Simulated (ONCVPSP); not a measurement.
# An ONCV potential for gallium, from input to tests

Aim: build the potential from the settings below, then test how well it stands in for the atom: other configurations, scattering, ghost states and the plane-wave cutoff that it needs.

Method: ONCVPSP 4.0.1.1 (patched build), PBEsol, scalar-relativistic.

**1. Settings**

The settings as typed:

- element: gallium (Ga, Z = 31)
- type: optimised norm-conserving Vanderbilt (ONCV)
- frozen core: [Ne]
- valence charge: 21
- reference configuration: 3s2 3p6 3d10 4s1 (charge +2)
- partial waves: 3s+4s: rc 1.00 bohr, ncon 4, nbas 8, qcut 10.2 1/bohr, 2 projectors; 3p: rc 0.90 bohr, ncon 3, nbas 7, qcut 17.9 1/bohr, 2 projectors, debl 0.8 Ha; 3d: rc 1.25 bohr, ncon 3, nbas 7, qcut 14 1/bohr, 2 projectors, debl 3.6 Ha
- local potential: polynomial inside 0.70 bohr (lpopt 2, dvloc0 0 Ha)
- core correction: Teter function fitted to the true core (icmod 2), fcfact 0.55

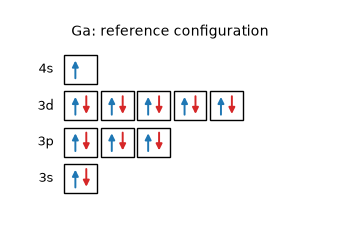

The outer shells as boxes. The arrows follow Hund's rule for the drawing; the calculation itself is spin-unpolarised.

The nodes and maxima of the atom's own shells, from an earlier all-electron run, set the scale for the radii.

All-electron outer shells of the reference configuration (PBEsol, scalar-relativistic, ld1.x):

```
shell  level (eV)  outermost node (bohr)  outermost maximum (bohr)
   2p    -1118.50                      –                      0.15
   3s     -168.13                   0.27                      0.56
   3p     -119.04                   0.24                      0.56
   3d      -39.39                      –                      0.53
   4s      -26.03                   0.80                      1.78
   4p      -17.65                   0.86                      2.12
```

**2. Generating the potential**

Ga.dat reads:

```
# ATOM AND REFERENCE CONFIGURATION
# atsym  z   nc   nv     iexc    psfile
  Ga 31.00    3    4  -116133      upf
#
#   n    l    f
    1    0    2.00
    2    0    2.00
    2    1    6.00
    3    0    2.00
    3    1    6.00
    3    2   10.00
    4    0    1.00
#
# PSEUDOPOTENTIAL AND OPTIMIZATION
# lmax
    2
#
#   l,   rc,      ep,       ncon, nbas, qcut
    0    1.00    0.00    4    8   10.20
    1    0.90    0.00    3    7   17.90
    2    1.25    0.00    3    7   14.00
#
# LOCAL POTENTIAL
# lloc, lpopt,  rc(5),   dvloc0
    4    2    0.70    0.00
#
# VANDERBILT-KLEINMAN-BYLANDER PROJECTORs
# l, nproj, debl
    0    2    0.60
    1    2    0.80
    2    2    3.60
#
# MODEL CORE CHARGE
# icmod, fcfact, rcfact
    2    0.55    1.10
#
# LOG DERIVATIVE ANALYSIS
# epsh1, epsh2, depsh
   -8.00    5.00    0.04
#
# OUTPUT GRID
# rlmax, drl
    6.00    0.01
#
# TEST CONFIGURATIONS
# ncnf
    4
# nvcnf
#   n    l    f
    5
    3    0    2.00
    3    1    6.00
    3    2   10.00
    4    0    2.00
    4    1    1.00
#
    4
    3    0    2.00
    3    1    6.00
    3    2   10.00
    4    0    2.00
#
    4
    3    0    2.00
    3    1    6.00
    3    2   10.00
    4    0    0.00
#
    4
    3    0    2.00
    3    1    6.00
    3    2    9.00
    4    0    0.00
#
```

Started as:

```bash
oncvpsp.x < Ga.dat > Ga.out
```

The output, Ga.out (without the consistency checks and plot data):

```text
ONCVPSP  (Optimized Norm-Conservinng Vanderbilt PSeudopotential)
scalar-relativistic version 4.0.1.1, modified

#   n    l    f        energy (Ha)
    1    0    2.00    -3.7637606E+02
    2    0    2.00    -4.7092232E+01
    2    1    6.00    -4.1103991E+01
    3    0    2.00    -6.1788228E+00
    3    1    6.00    -4.3747456E+00
    3    2   10.00    -1.4474688E+00
    4    0    1.00    -9.5668758E-01

Reference configufation results
  iterations    25
  all-electron total energy (Ha)   -1.94147356D+03

Begin loop to  construct optimized pseudo wave functions
and semi-local pseudopoentials for all angular momenta

Calculating optimized projector #   1

 for l=   0

    Fraction of norm inside rc  0.912152
    Optimizing pswf for qcut=  10.20 a_B^-1,  ecut=  52.02 Ha
    Residual kinetic energy error=  1.77D-04 Ha

    Energy error per electron        Cutoff
         Ha          eV             Ha
         0.01000     0.27211       33.15
         0.00100     0.02721       44.30
         0.00010     0.00272       71.78
         0.00001     0.00027      177.75

Calculating optimized projector #   2

 for l=   0

    Fraction of norm inside rc  0.047893
    Optimizing pswf for qcut=  10.20 a_B^-1,  ecut=  52.02 Ha
    Residual kinetic energy error=  1.05D-04 Ha

    Energy error per electron        Cutoff
         Ha          eV             Ha
         0.01000     0.27211       21.75
         0.00100     0.02721       41.13
         0.00010     0.00272       52.62
         0.00001     0.00027      132.33

WARNING wellstate: negative energy specified for n= 4 l=  1
WARNING scattering state with energy  0.25000000
WARNING will be used for the first projector

   Wellstate for l =  1  n =  5
     eigenvalue =   0.2500
     asymptotic potential =   0.7500
     half-point radius =  3.5721

Calculating optimized projector #   1

 for l=   1

    Fraction of norm inside rc  0.813150
    Optimizing pswf for qcut=  17.91 a_B^-1,  ecut= 160.37 Ha
    Residual kinetic energy error=  3.59D-08 Ha

    Energy error per electron        Cutoff
         Ha          eV             Ha
         0.01000     0.27211       41.35
         0.00100     0.02721       78.86
         0.00010     0.00272      107.50
         0.00001     0.00027      126.43

Calculating optimized projector #   2

 for l=   1

    Fraction of norm inside rc  0.018152
    Optimizing pswf for qcut=  17.91 a_B^-1,  ecut= 160.37 Ha
    Residual kinetic energy error=  2.28D-09 Ha

    Energy error per electron        Cutoff
         Ha          eV             Ha
         0.01000     0.27211       28.77
         0.00100     0.02721       40.77
         0.00010     0.00272       70.46
         0.00001     0.00027      106.10

   Wellstate for l =  2  n =  5
     eigenvalue =   2.1525
     asymptotic potential =   2.6525
     half-point radius =  2.5045

Calculating optimized projector #   1

 for l=   2

    Fraction of norm inside rc  0.864369
    Optimizing pswf for qcut=  14.00 a_B^-1,  ecut=  98.06 Ha
    Residual kinetic energy error=  3.05D-07 Ha

    Energy error per electron        Cutoff
         Ha          eV             Ha
         0.01000     0.27211       62.02
         0.00100     0.02721       72.94
         0.00010     0.00272       81.60
         0.00001     0.00027       88.48

Calculating optimized projector #   2

 for l=   2

    Fraction of norm inside rc  0.059301
    Optimizing pswf for qcut=  14.00 a_B^-1,  ecut=  98.06 Ha
    Residual kinetic energy error=  4.19D-07 Ha

    Energy error per electron        Cutoff
         Ha          eV             Ha
         0.01000     0.27211       56.78
         0.00100     0.02721       70.23
         0.00010     0.00272       80.57
         0.00001     0.00027       88.48

Construct Vanderbilt / Kleinmman-Bylander projectors

B matrix Hermiticity error, ll=   0
   1   2    9.2059E-04

  Orthonormal projector coefficients  1.4140E+01  3.2248E+00

B matrix Hermiticity error, ll=   1
   1   2   -5.0821E-04

  Orthonormal projector coefficients  2.3700E+00 -8.4418E-01

B matrix Hermiticity error, ll=   2
   1   2   -3.6811E-04

  Orthonormal projector coefficients -1.1323E+01 -2.9389E+00

Model core correction analysis
  based on d2Exc/dn_idn_j

d2excae - all-electron derivatives

   -4.417523D-02   -4.141261D-02   -3.270160D-02   -3.132714D-03
   -4.141274D-02   -4.016987D-02   -3.229263D-02   -3.786240D-03
   -3.270188D-02   -3.229280D-02   -3.103551D-02   -8.845781D-03
   -3.132026D-03   -3.784930D-03   -8.841408D-03   -5.667389D-02

d2excps - pseudofunction derivatives with no core correction

   -5.265873D-02   -4.383608D-02   -3.426363D-02   -4.295279D-03
   -4.383725D-02   -4.209398D-02   -3.508204D-02   -4.137168D-03
   -3.426391D-02   -3.508215D-02   -3.253838D-02   -8.724376D-03
   -4.295200D-03   -4.135874D-03   -8.720001D-03   -5.679031D-02

rms 2nd derivative error    2.658915E-03

amplitude prefactor, scale prefactor
   12.2152    1.1671

d2excps - pseudofunction derivatives with core correction

   -4.056477D-02   -3.960326D-02   -3.314627D-02   -3.072353D-03
   -3.960325D-02   -3.971906D-02   -3.430508D-02   -3.720730D-03
   -3.314634D-02   -3.430517D-02   -3.228173D-02   -8.613834D-03
   -3.071653D-03   -3.719419D-03   -8.609457D-03   -5.666669D-02

rms 2nd derivative error    1.368349E-03

Pseudoatom total energy -252.208547

Diagnostic tests using Vanderbilt-Kleinman-Bylander pseudopotentials
  1 or more projectors used as specified by nproj input data

   l    rcore       rmatch      e in        delta e   norm test  slope test

   0   1.0020346   1.0324586  -6.1788228   0.0000068   1.0002731   1.0002686
   0   1.0020346   1.0324586  -0.9566876   0.0000228   1.0000913   1.0000757

   1   0.9051427   0.9326248  -4.3747456  -0.0000020   1.0002517   1.0003008
   1   0.9051427   0.9326248   0.2500000   0.0001372   1.0005774   1.0005774

   2   1.2502821   1.2882434  -1.4474688  -0.0000097   1.0001570   1.0001751
   2   1.2502821   1.2882434   2.1525312   0.0000362   1.0002477   1.0002477

 Testing for bound ghosts
   n   l    E NL Schr. Eq   E Basis Diag.   E Cutoff

   1   0       -6.178816       -6.178808    262.58
   2   0       -0.956665       -0.735595    262.58

   2   1       -4.374748       -4.374449    272.03

   3   2       -1.447479       -1.446897    165.52

 Testing for highly-localized positive-energy ghosts
       l    <radius>/rc     E Basis Diag.   E Cutoff

Test configuration 0

   n   l     f        eae           eps        diff
   1   0  2.0000 -376.37605627
   2   0  2.0000  -47.09223196
   2   1  6.0000  -41.10399110
   3   0  2.0000   -6.17882276   -6.17881596    6.80D-06
   3   1  6.0000   -4.37474556   -4.37474757   -2.01D-06
   3   2 10.0000   -1.44746884   -1.44747852   -9.67D-06
   4   0  1.0000   -0.95668758   -0.95666476    2.28D-05

    Total energies and differences
      AE_ref= -1.94147356D+03  AE_tst= -1.94147356D+03  dif=  0.00D+00
      PS_ref= -2.52208547D+02  PS_tst= -2.52208547D+02  dif=  3.21D-12
      PSP excitation error= -3.21D-12

Test configuration 1

   n   l     f        eae           eps        diff
   1   0  2.0000 -375.61965393
   2   0  2.0000  -46.34864928
   2   1  6.0000  -40.35920948
   3   0  2.0000   -5.43072042   -5.42996810    7.52D-04
   3   1  6.0000   -3.62649692   -3.62625015    2.47D-04
   3   2 10.0000   -0.70419174   -0.70352417    6.68D-04
   4   0  2.0000   -0.32937413   -0.32940174   -2.76D-05
   4   1  1.0000   -0.09447944   -0.09448767   -8.23D-06

    Total energies and differences
      AE_ref= -1.94147356D+03  AE_tst= -1.94245904D+03  dif= -9.85D-01
      PS_ref= -2.52208547D+02  PS_tst= -2.53194155D+02  dif= -9.86D-01
      PSP excitation error=  1.26D-04

Test configuration 2

   n   l     f        eae           eps        diff
   1   0  2.0000 -375.92733777
   2   0  2.0000  -46.65355864
   2   1  6.0000  -40.66447422
   3   0  2.0000   -5.73608184   -5.73531651    7.65D-04
   3   1  6.0000   -3.93199529   -3.93173012    2.65D-04
   3   2 10.0000   -1.00907077   -1.00852548    5.45D-04
   4   0  2.0000   -0.60131681   -0.60134172   -2.49D-05

    Total energies and differences
      AE_ref= -1.94147356D+03  AE_tst= -1.94225032D+03  dif= -7.77D-01
      PS_ref= -2.52208547D+02  PS_tst= -2.52985386D+02  dif= -7.77D-01
      PSP excitation error=  8.50D-05

Test configuration 3

   n   l     f        eae           eps        diff
   1   0  2.0000 -376.87265926
   2   0  2.0000  -47.57482234
   2   1  6.0000  -41.58775287
   3   0  2.0000   -6.66601193   -6.66725166   -1.24D-03
   3   1  6.0000   -4.86164884   -4.86217706   -5.28D-04
   3   2 10.0000   -1.92780147   -1.92867449   -8.73D-04

    Total energies and differences
      AE_ref= -1.94147356D+03  AE_tst= -1.94032986D+03  dif=  1.14D+00
      PS_ref= -2.52208547D+02  PS_tst= -2.51064786D+02  dif=  1.14D+00
      PSP excitation error= -6.26D-05

Test configuration 4

   n   l     f        eae           eps        diff
   1   0  2.0000 -377.81022538
   2   0  2.0000  -48.53688934
   2   1  6.0000  -42.54774711
   3   0  2.0000   -7.55871505   -7.56005932   -1.34D-03
   3   1  6.0000   -5.74507342   -5.74486370    2.10D-04
   3   2  9.0000   -2.78114935   -2.77462904    6.52D-03

    Total energies and differences
      AE_ref= -1.94147356D+03  AE_tst= -1.93798358D+03  dif=  3.49D+00
      PS_ref= -2.52208547D+02  PS_tst= -2.48720442D+02  dif=  3.49D+00
      PSP excitation error=  1.87D-03
```

Run time: 5.9 s. Hardware: 1 thread of Neoverse-N1, shared host.

The projector energies used in the p channel were -4.375, 0.250 Ha; the program set a typed value aside.

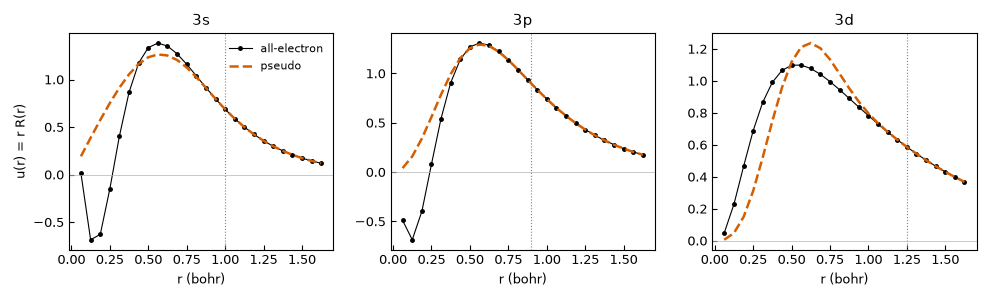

All-electron and pseudo partial waves (3s, 3p, 3d), with the matching radii dotted. The curves join 26 sampled radii, too few to resolve the innermost nodes.

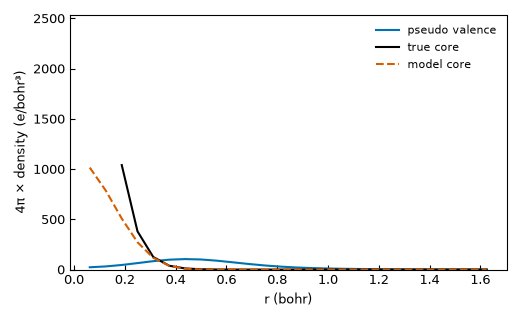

Valence density, true core and model core. The true core is left out near the nucleus, where the program caps it.

**3. The configuration tests of the same run**

The tests as a table, with energies relative to 3s2 3p6 3d10 4s1.

| valence configuration | charge | ΔE all-electron (eV) | error AE − PS (meV) |
| --- | --- | --- | --- |
| 3s2 3p6 3d10 4s2 4p1 | 0 | -26.816 | +3.4 |
| 3s2 3p6 3d10 4s2 | +1 | -21.137 | +2.3 |
| 3s2 3p6 3d10 4s0 | +3 | 31.122 | -1.7 |
| 3s2 3p6 3d9 4s0 | +4 | 94.967 | +51 |

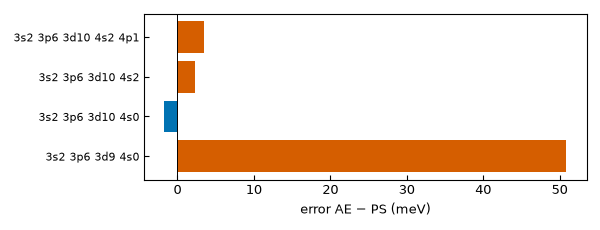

Error of the potential in each test configuration.

**4. Does it scatter like the atom?**

Taken from the files of the generation run. The phase is arctan(r·R′/R) of the radial function R, unwrapped, with energies in Ha. A pole is an energy at which the radial function vanishes at the test radius. The pseudo phase is shifted by a multiple of π to meet the all-electron one at the reference energy. Levels narrower than the energy grid can be missing from the poles. The last column is the largest difference on the grid between −0.5 and +0.5 Ha.

| channel | radius (bohr) | reference (Ha) | poles AE | poles PS | window around the reference with phases within 0.05 rad (Ha) | largest difference near zero (rad) |
| --- | --- | --- | --- | --- | --- | --- |
| s | 1.01 | -0.96 | -4.70 | -4.70 | the whole range | 0.000 |
| p | 0.92 | -4.37 | -1.63 | -1.63 | the whole range | 0.000 |
| d | 1.27 | -1.45 | -0.76 | -0.76 | the whole range | 0.000 |

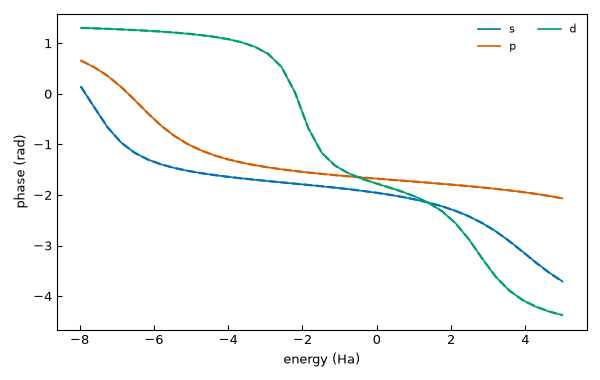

Phases by channel: all-electron solid, pseudo dashed.

**5. Convergence and ghost test**

Read off the output, the cutoffs (Ha) at which the residual kinetic energy of the hardest occupied pseudo-wave falls to 1 and 0.1 mHa per electron: 79 Ha and 108 Ha.

The program's own ghost test: no bound ghost flagged; no localised positive-energy state flagged.

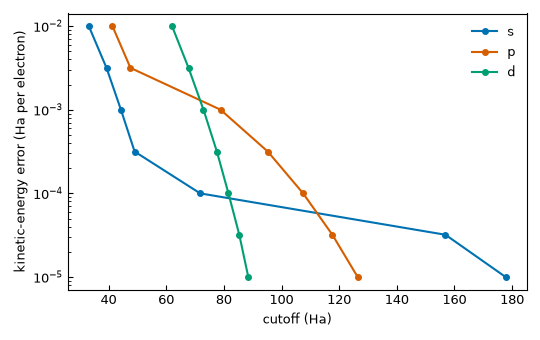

Convergence profile of the first projector's wave in each channel.

**6. What came out**

```
                                                quantity                         value
  cutoffs for 1 and 0.1 mHa per electron, occupied waves              79 Ha and 108 Ha
                                            bound ghosts                    none found
                                          GHOST(+) flags            none at low energy
                            largest test error (AE − PS)  +51 meV, for 3s2 3p6 3d9 4s0
largest phase difference near zero energy, channels read                     0.000 rad
 rms error of d²Exc/dn², without and with the model core             2.66 and 1.37 mHa
                 projector energies reset by the program           p: -4.375, 0.250 Ha
```

What this shows: By total energies transferability is fair: the largest error is 51 meV on 95.0 eV, for 3s2 3p6 3d9 4s0. That test lies far up in energy; among those under 40 eV, nearer to bonding, the largest error is 3.4 meV. By its cutoff, 79 Ha for the looser tolerance, it is very hard. No bound ghost shows below the valence levels. Near zero energy the phases of the channels with partial waves agree within 0.001 rad. All of this concerns the isolated atom, not yet a solid.
